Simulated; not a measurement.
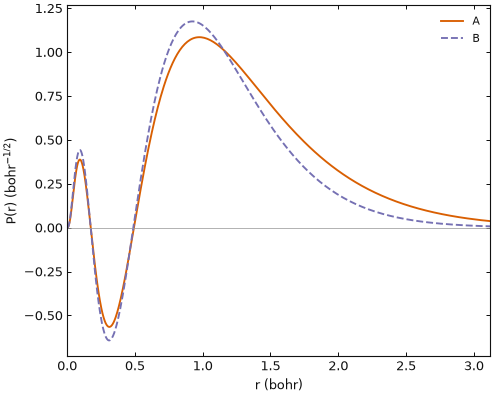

Two charge states of polonium were computed: Po¹²⁺ in [Xe] 4f14 5d4 (5d3/2: 4); Po⁶⁺ in [Xe] 4f14 5d10. The calculation used the in-house radial solver at this level: Dirac Kohn-Sham, PBE, spin-unpolarised, spherical densities, finite nucleus.

The plot shows P(r) = r R(r) of the 5d3/2 orbital in both runs (large components where relativistic).

Q: Which curve belongs to which run?

Answer: A is Po⁶⁺ in [Xe] 4f14 5d10 (⟨r⟩ = 1.12 bohr, eigenvalue −103.3 eV); B is Po¹²⁺ in [Xe] 4f14 5d4 (5d3/2: 4) (⟨r⟩ = 1.00 bohr, eigenvalue −224.6 eV). Fewer electrons screen less, so the orbital shrinks.

Timing: two timed runs behind this took 0.12 s of wall time each, on one thread (processor not recorded).
